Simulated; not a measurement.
A series of calculations on CH4Ga

Part 1: Relaxation

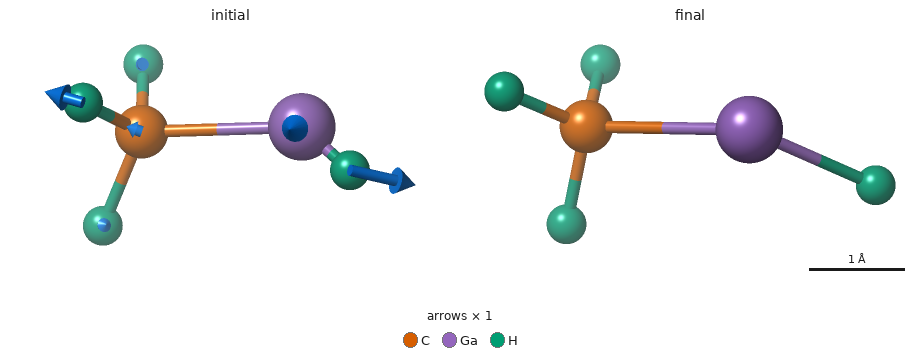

The structure of CH₄Ga (multiplicity 2) (coarse preliminary run) before (left) and after (right) a relaxation, at one scale. The blue arrows give the displacements, at their true length.

The picture is a ball-and-stick view, seen at a tilt.

Computed with UKS PBE-D4/def2-SVP. (force threshold 0.03 eV/Å; at most 250 steps)

Q: What changed between the two?

A: The optimiser took 15 steps. An H atom moves most after the best rigid fit: 0.80 Å. Largest moves by element: H 0.80 Å, Ga 0.53 Å, C 0.17 Å. Near-neighbour distances that change, for instance: Ga–H 0.701 → 1.622 Å, C–Ga 1.771 → 2.009 Å, C–H 1.023 → 1.106 Å, C–H 1.054 → 1.111 Å. Bond angles that change, for instance: C–Ga–H 137.7° → 118.4°, Ga–C–H 118.6° → 108.4°, Ga–C–H 101.0° → 108.1°. Among other motions, groups turn about C–Ga by about 70°.

Part 2: Relaxation

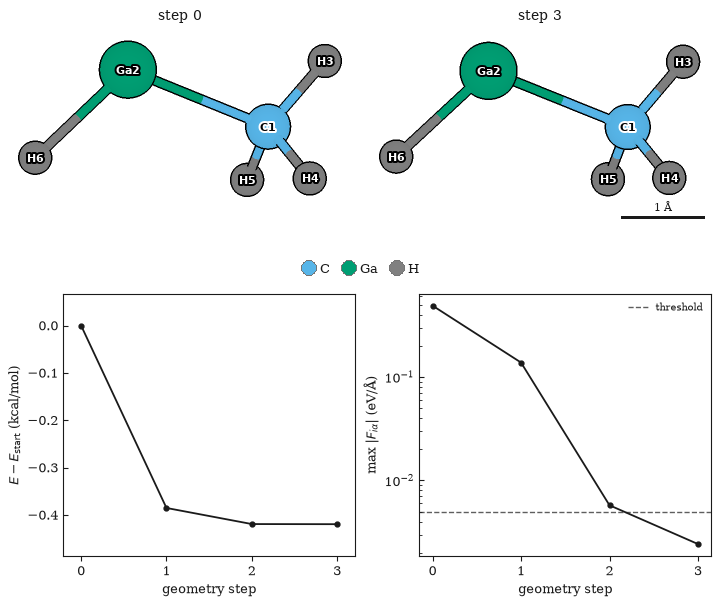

First and last geometry of a relaxation of CH$_{4}$Ga (multiplicity 2), with the history of the run. Style: ball-and-stick. Shown at a tilt.

The calculation used an electronic-structure code, UKS PBE0-D4/def2-TZVP. Settings: force threshold 0.005 eV/Å; at most 200 steps.

Q: What do the curves and the structures tell?

A: It converged. Over 3 geometry steps the energy falls by 0.42 kcal/mol. The largest force component goes from 0.49 to 0.0024 eV/Å. H3 moves most after the best rigid fit: 0.025 Å. Largest moves by element: H 0.025 Å, Ga 0.019 Å, C 0.006 Å. Some distances before and after: Ga2–H6 1.622 → 1.603 Å, C1–Ga2 2.009 → 1.990 Å, C1–H3 1.106 → 1.089 Å.

| step | E − E(0), kcal/mol | largest force component, eV/Å |
| --- | --- | --- |
| 0 | 0.00 | 0.4877 |
| 1 | -0.39 | 0.1376 |
| 2 | -0.42 | 0.0057 |
| 3 | -0.42 | 0.0024 |

Part 3: Scan

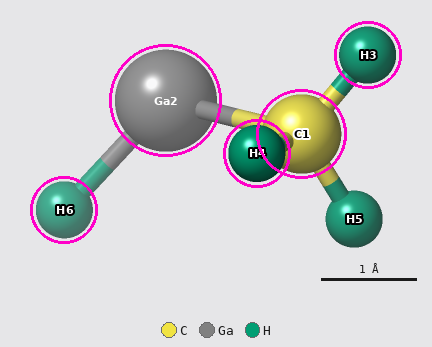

Energy scan for CH$_{4}$Ga (multiplicity 2), in which the H4–C1–H3 angle and the H3–C1–Ga2–H6 dihedral angle are varied on a grid, with the rest of the molecule carried along rigidly. The picture shows the minimum geometry. The ringed atoms are those of the scanned coordinate. Style: ball-and-stick. Shown tilted, with a slight tilt.

Single-point energies from the program with CCSD(T) in the def2-TZVPP basis, on geometries moved rigidly from the minimum at PBE0-D4/def2-TZVP. Coupled cluster with a frozen core. Energies are counted from the PBE0-D4/def2-TZVP minimum geometry at the same level.

```xyz
6

C    -0.0293   -0.4183   -0.5180
Ga    0.6857    0.3726    1.1621
H     0.5747   -1.2431   -0.8929
H    -1.0464   -0.7756   -0.3287
H    -0.0857    0.3647   -1.2803
H    -0.0569    1.6356    1.8116
```

Predict the energy profile on a grid with rows 91.1, 100.1, 109.1, 118.1, 127.1 and columns −164.4, −140.4, −116.4, −92.4, −68.4 (H4–C1–H3 angle (°); H3–C1–Ga2–H6 dihedral angle (°)).

Rows: H4–C1–H3 angle (°); columns: H3–C1–Ga2–H6 dihedral angle (°); values in kJ/mol.

```csv
,−164.4,−140.4,−116.4,−92.4,−68.4
91.1,22.9,23.4,22.9,21.6,20.6
100.1,5.9,6.5,6.6,6.0,5.4
109.1,0.2,1.2,2.0,1.9,1.4
118.1,5.9,7.5,9.0,9.1,8.2
127.1,22.7,25.2,27.4,27.4,25.8
```

In pairs of (H4–C1–H3 angle (°); H3–C1–Ga2–H6 dihedral angle (°)): the lowest computed point lies at (109.1, −164.4) (0.2 kJ/mol), the highest at (127.1, −116.4), (127.1, −92.4) (27.4 kJ/mol). It lies on the edge of the grid, so the true minimum may be outside the range scanned.

Cost: 28 timed runs behind this (inputs of 6 atoms) took 5.5 to 17 s of wall time each (median 14 s), on 4 threads (processor not recorded). Of these: PBE0-D4/def2-TZVP relaxation, 5.5 s; CCSD(T)/def2-TZVPP (26 runs), 13 to 17 s each. Each time covers all that its run computed. The program was a development build.
